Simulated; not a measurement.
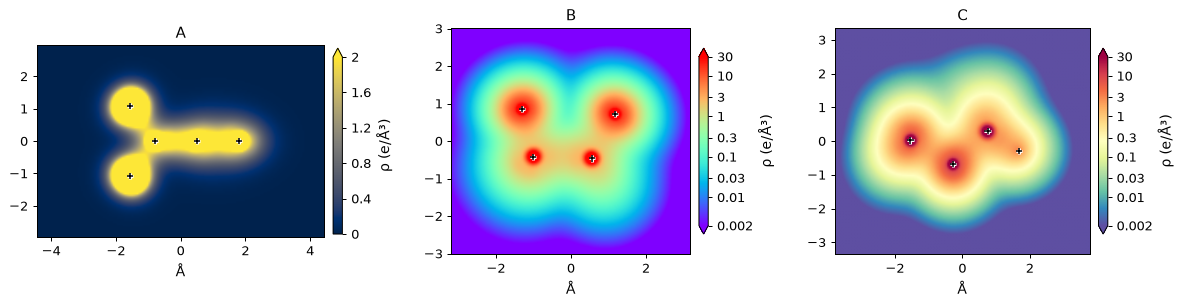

The electron density of 3 systems, each on a plane through atoms (crosses mark nuclei in the plane).

These are results of an electronic-structure code, isolated molecule in a Gaussian basis; Kohn-Sham density functional theory, functional PBE0, not measurements.

System 1: C$_{2}$F$_{4}$ (SMILES F[C]C(F)(F)F), the plane of atoms C1, C2 and F4. Geometry: B3LYP/6-31G*.

| atom | x (Å) | y (Å) | z (Å) |
| --- | --- | --- | --- |
| C | -1.1128 | -0.2955 | 0.2572 |
| C | 0.3139 | 0.3268 | 0.1619 |
| F | -2.1399 | 0.5666 | 0.2023 |
| F | 0.1171 | 1.6128 | 0.0447 |
| F | -1.1732 | -0.9612 | 1.4228 |
| F | -1.2291 | -1.1666 | -0.7593 |

System 2: C$_{3}$HF$_{3}$, the plane of atoms C2, C3 and F5. Geometry: B3LYP/6-31G*.

```json
{"atom": "C", "x (Å)": "-1.1965", "y (Å)": "0.7029", "z (Å)": "-1.2688"}
{"atom": "C", "x (Å)": "-0.8204", "y (Å)": "-0.3671", "z (Å)": "-0.6266"}
{"atom": "C", "x (Å)": "-0.4536", "y (Å)": "-1.4250", "z (Å)": "0.0348"}
{"atom": "F", "x (Å)": "-1.0141", "y (Å)": "0.8728", "z (Å)": "-2.5927"}
{"atom": "F", "x (Å)": "0.7269", "y (Å)": "-1.5901", "z (Å)": "0.6189"}
{"atom": "F", "x (Å)": "-1.2061", "y (Å)": "-2.4999", "z (Å)": "0.2358"}
{"atom": "H", "x (Å)": "-1.6898", "y (Å)": "1.5631", "z (Å)": "-0.8222"}
```

System 3: CH$_{5}$NO$_{2}$ (SMILES NOCO), the plane of atoms O3, C1 and H7. Geometry: B3LYP/6-31G*.

```json
{"atom": "C", "x (Å)": "0.1783", "y (Å)": "-0.4383", "z (Å)": "-1.6416"}
{"atom": "N", "x (Å)": "0.4483", "y (Å)": "-0.2156", "z (Å)": "0.6348"}
{"atom": "O", "x (Å)": "-0.3344", "y (Å)": "0.2245", "z (Å)": "-0.4982"}
{"atom": "O", "x (Å)": "1.4970", "y (Å)": "-0.0947", "z (Å)": "-1.9396"}
{"atom": "H", "x (Å)": "0.7590", "y (Å)": "0.6613", "z (Å)": "1.0556"}
{"atom": "H", "x (Å)": "-0.2518", "y (Å)": "-0.5958", "z (Å)": "1.2748"}
{"atom": "H", "x (Å)": "-0.4489", "y (Å)": "-0.0910", "z (Å)": "-2.4660"}
{"atom": "H", "x (Å)": "0.0690", "y (Å)": "-1.5258", "z (Å)": "-1.5056"}
{"atom": "H", "x (Å)": "2.0308", "y (Å)": "-0.4464", "z (Å)": "-1.2069"}
```

**Match each panel to its system.**

Panel A is system 2, C$_{3}$HF$_{3}$: the plane holds C and F. C–C (1.30 Å): ρ at the midpoint is about 2.5 e/Å³. Panel B is system 1, C$_{2}$F$_{4}$: the plane holds C and F. C–F (1.31 Å): ρ is about 2.5 e/Å³ halfway. Panel C is system 3, CH$_{5}$NO$_{2}$: the plane holds C, N, O and H. C–O (1.42 Å): the density is about 2.1 e/Å³ at the midpoint, with its minimum of 1.8 e/Å³ about 0.5 Å from C.

Timing: 3 timed runs behind this (inputs of 6 to 9 atoms) took 18 to 32 s of wall time each, on one thread of AMD EPYC (Zen 3). Launch command: `dft run input.yaml --threads 1 --pin off --max-ram 2610MiB --events-out events.jsonl --progress --plain --runs-dir runs`. The hosts were shared with other jobs. The program was a development build.
